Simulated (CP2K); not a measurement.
# C2H2FNO2 (SMILES OC1=NC(F)O1) at PM6

What is the vertical ionisation energy of C2H2FNO2 at PM6? 

Program for the calculation: CP2K 2026.2.

4 further runs of the same task are left out: 3 that didn't finish, 1 set aside as unsound or not needed.

**1. The structure to begin with**

C2H2FNO2: 8 atoms, total charge 0, spin state singlet. As SMILES, `OC1=NC(F)O1`. Geometry: relaxed at GFN2-xTB. This is one conformer, not always the lowest.

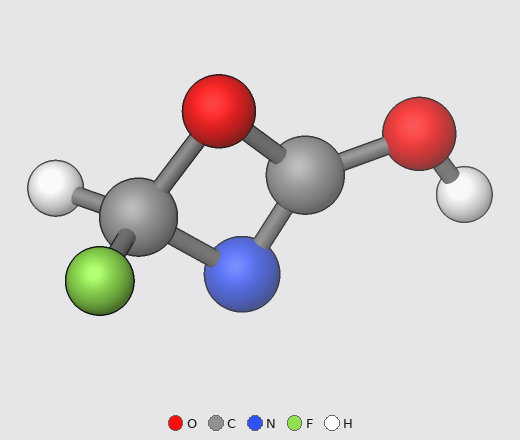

The structure, seen from a chosen angle (oxygen red, carbon grey, nitrogen blue, fluorine green, hydrogen white).

**2. Energy and forces at PM6**

molecule.xyz

```xyz
8

O      1.559540     0.730720     1.028150
C      0.550420     0.250470     0.364640
N      0.436440    -0.431130    -0.721280
C     -0.994120    -0.304200    -0.494350
F     -1.651240    -1.439140    -0.252970
O     -0.743700     0.439130     0.716020
H      2.388660     0.475840     0.597050
H     -1.546000     0.278320    -1.237270
```

mol.inp

```
&GLOBAL
    PROJECT_NAME mol
    RUN_TYPE ENERGY_FORCE
    PRINT_LEVEL MEDIUM
&END

&FORCE_EVAL
    METHOD QS
    &DFT
        &QS
            METHOD PM6
            EPS_DEFAULT 1.0E-10
            &SE
                &COULOMB
                    CUTOFF [angstrom] 50
                    RC_RANGE [angstrom] 0
                &END
                &EXCHANGE
                    CUTOFF [angstrom] 50
                    RC_RANGE [angstrom] 0
                &END
            &END
        &END
        ! no periodic images
        &POISSON
            PERIODIC NONE
            POISSON_SOLVER ANALYTIC
        &END
        ! SCF settings
        &SCF
            SCF_GUESS ATOMIC
            EPS_SCF 1.0E-07
            MAX_SCF 50
            &OT
                MINIMIZER DIIS
                PRECONDITIONER FULL_ALL
            &END
            &OUTER_SCF
                EPS_SCF 1.0E-07
                MAX_SCF 10
            &END
        &END
        &PRINT
            &MOMENTS
                PERIODIC F
                REFERENCE COM
                MAX_MOMENT 1
            &END
            &MO_CUBES
                NLUMO 3
                NHOMO -1
                WRITE_CUBE F
            &END
            &HIRSHFELD OFF
            &END
        &END
    &END
    &SUBSYS
        ! box in angstrom
        &CELL
            ABC 12 10.2 10.3
            PERIODIC NONE
        &END
        &TOPOLOGY
            COORD_FILE_NAME molecule.xyz
            COORD_FILE_FORMAT XYZ
            &CENTER_COORDINATES
            &END
        &END
    &END
    &PRINT
        &FORCES ON
        &END
    &END
&END
```

Launch:

```
$ OMP_NUM_THREADS=1 cp2k.psmp mol.inp > mol.out
```

What it wrote:

```text
CP2K| version string:                                       CP2K version 2026.2
[...]
 GLOBAL| Method name                                                        CP2K
[...]
 GLOBAL| Run type                                                   ENERGY_FORCE
[...]
                             - Atoms:                                          8
[...]
                             - Spherical basis functions:                     26
[...]
 Number of electrons:                                                         34
[...]
     1 OT DIIS     0.15E+00    0.0     0.32181746       -49.1907009065 -4.92E+01
[...]
     9 OT DIIS     0.15E+00    0.0     0.00000004       -55.2360502705 -2.60E-12
  *** SCF run converged in     9 steps ***
  Core-core repulsion energy [eV]:                           3007.16937241333198
  Core Hamiltonian energy [eV]:                             -2499.13900607874211
  Two-electron integral energy [eV]:                        -4022.15946593185890
  Electronic energy [eV]:                                   -4510.21873904467247
  Total energy [eV]:                                        -1503.04936663133958
  Atomic reference energy [eV]:                              1500.48497184734742
  Heat of formation [kcal/mol]:                               -59.13635326148548
[...]
 SE_DIPOLE| Moment [Debye]         -1.07180743      -1.41363166       0.06998752
 SE_DIPOLE| Derivative [a.u.]       0.00000000       0.00000000       0.00000000
 *** WARNING in qs_scf_post_se.F:140 :: Printing of MO cube files not ***
 *** implemented for Semi-Empirical method.                           ***
 ENERGY| Total FORCE_EVAL ( QS ) energy [hartree]            -55.236050270526704
 FORCES| Atomic forces [hartree/bohr]
 FORCES|   Atom     x               y               z               |f|
 FORCES|      1  5.88567303E-03  2.03147130E-02  3.05020742E-02   3.71174520E-02
 FORCES|      2  5.59249566E-02  2.24787941E-02  3.82995311E-02   7.14125412E-02
 FORCES|      3  3.22433031E-02 -4.81873783E-02 -6.88476736E-02   9.00092005E-02
 FORCES|      4 -6.48076712E-02 -2.47655911E-02 -6.35607741E-02   9.40921928E-02
 FORCES|      5 -4.75274265E-04 -4.33921126E-03  1.12477349E-02   1.20650811E-02
 FORCES|      6 -4.25212737E-02  3.02726467E-02  6.38727736E-02   8.24877146E-02
 FORCES|      7  2.37445361E-02 -2.82385730E-03 -5.60987069E-03   2.45611037E-02
 FORCES|      8 -9.99424955E-03  7.04988418E-03 -5.90379555E-03   1.35808944E-02
 FORCES| Sum     7.77156117E-16 -3.05311332E-16  9.52363188E-16
 FORCES| Total atomic force                                       1.26656318E-15
[...]
```

Wall time 2.2 s (1 thread of Intel Xeon Platinum 8259CL at 2.50GHz (Skylake/Cascade Lake), shared host); peak memory 0.19 GiB.

**3. The doublet cation at the same level**

molecule.xyz is that of step 2.

run.inp

```
&GLOBAL
    PROJECT run
    RUN_TYPE ENERGY_FORCE
    PRINT_LEVEL MEDIUM
&END GLOBAL

&FORCE_EVAL
    METHOD Quickstep
    &DFT
        CHARGE 1
        MULTIPLICITY 2
        UKS T
        &QS
            METHOD PM6
            EPS_DEFAULT 1.0E-10
            &SE
                &COULOMB
                    CUTOFF [angstrom] 50
                    RC_RANGE [angstrom] 0
                &END COULOMB
                &EXCHANGE
                    CUTOFF [angstrom] 50
                    RC_RANGE [angstrom] 0
                &END EXCHANGE
            &END SE
        &END QS
        &POISSON
            PERIODIC NONE
            POISSON_SOLVER ANALYTIC
        &END POISSON
        &SCF
            SCF_GUESS ATOMIC
            EPS_SCF 1.0E-07
            MAX_SCF 40
            &OT ON
                MINIMIZER CG
                PRECONDITIONER FULL_SINGLE_INVERSE
            &END OT
            &OUTER_SCF
                EPS_SCF 1.0E-07
                MAX_SCF 10
            &END OUTER_SCF
        &END SCF
        &PRINT
            &MOMENTS
                PERIODIC F
                REFERENCE COM
                MAX_MOMENT 1
            &END MOMENTS
            &MO_CUBES
                NLUMO 3
                NHOMO -1
                WRITE_CUBE F
            &END MO_CUBES
            &HIRSHFELD OFF
            &END HIRSHFELD
        &END PRINT
    &END DFT
    &SUBSYS
        &CELL
            ABC [angstrom] 12 10.2 10.3
            PERIODIC NONE
        &END CELL
        &TOPOLOGY
            COORD_FILE_NAME molecule.xyz
            COORD_FILE_FORMAT XYZ
            &CENTER_COORDINATES
            &END CENTER_COORDINATES
        &END TOPOLOGY
    &END SUBSYS
    &PRINT
        &FORCES ON
        &END FORCES
    &END PRINT
&END FORCE_EVAL
```

Launch:

```
$ OMP_NUM_THREADS=1 cp2k.psmp run.inp > run.out
```

What it wrote:

```text
CP2K| version string:                                       CP2K version 2026.2
[...]
 GLOBAL| Method name                                                        CP2K
[...]
 GLOBAL| Run type                                                   ENERGY_FORCE
[...]
                             - Atoms:                                          8
[...]
                             - Spherical basis functions:                     26
[...]
 Number of electrons:                                                         17
[...]
     1 OT CG       0.80E-01    0.0     0.15307415       -48.6884692876 -4.87E+01
[...]
    13 OT CG       0.44E+00    0.0     0.00000008       -54.8402881722 -2.30E-12
  *** SCF run converged in    13 steps ***
  Core-core repulsion energy [eV]:                           3007.16937241333198
  Core Hamiltonian energy [eV]:                             -2434.24188835338964
  Two-electron integral energy [eV]:                        -4130.41523263477120
  Electronic energy [eV]:                                   -4499.44950467077433
  Total energy [eV]:                                        -1492.28013225744280
  Atomic reference energy [eV]:                              1500.48497184734742
  Heat of formation [kcal/mol]:                               189.20811080697840
[...]
 SE_DIPOLE| Moment [Debye]         -3.02200645      -2.02134889       0.30805864
 SE_DIPOLE| Derivative [a.u.]       0.00000000       0.00000000       0.00000000
 *** WARNING in qs_scf_post_se.F:140 :: Printing of MO cube files not ***
 *** implemented for Semi-Empirical method.                           ***
 ENERGY| Total FORCE_EVAL ( QS ) energy [hartree]            -54.840288172184827
 FORCES| Atomic forces [hartree/bohr]
 FORCES|   Atom     x               y               z               |f|
 FORCES|      1 -3.32345350E-02  1.13535611E-02  1.98179918E-02   4.03260519E-02
 FORCES|      2  6.93445395E-02  9.87666165E-02  1.58755741E-01   1.99416386E-01
 FORCES|      3  2.01411170E-02 -9.97174156E-02 -1.54305790E-01   1.84822900E-01
 FORCES|      4 -8.08154072E-02 -4.43288562E-02 -6.72245919E-02   1.14084720E-01
 FORCES|      5  1.86820524E-03 -2.40092759E-03  9.44176209E-03   9.91975380E-03
 FORCES|      6 -5.29064342E-03  3.00200374E-02  6.01462023E-02   6.74296611E-02
 FORCES|      7  4.15065485E-02 -6.23817262E-03 -1.13952078E-02   4.34920582E-02
 FORCES|      8 -1.35198246E-02  1.25451570E-02 -1.52361070E-02   2.39229091E-02
 FORCES| Sum     1.44328993E-15  3.64291930E-16  1.58206781E-15
 FORCES| Total atomic force                                       2.17226449E-15
[...]
```

It took 5.1 s on 1 thread of Intel Xeon Platinum 8259CL at 2.50GHz (Skylake/Cascade Lake), shared host; peak memory 0.18 GiB.

**4. Results**

Level: PM6.

```
                                                   quantity           value
                             singlet C2H2FNO2: total energy    -55.23605 Eh
                            singlet C2H2FNO2: dipole moment          1.78 D
singlet C2H2FNO2: heat of formation at this unrelaxed shape  -59.1 kcal/mol
                 singlet C2H2FNO2: largest force on an atom      4.838 eV/Å
                               doublet cation: total energy    -54.84029 Eh
  doublet cation: heat of formation at this unrelaxed shape  189.2 kcal/mol
                   doublet cation: largest force on an atom     10.254 eV/Å
         vertical ionisation energy (to the doublet cation)       10.769 eV
```

What this shows: The vertical ionisation energy comes to 10.77 eV (248 kcal/mol). The largest force (singlet C2H2FNO2) is 4.84 eV/Å: the shape isn't a stationary point for this species at this level.
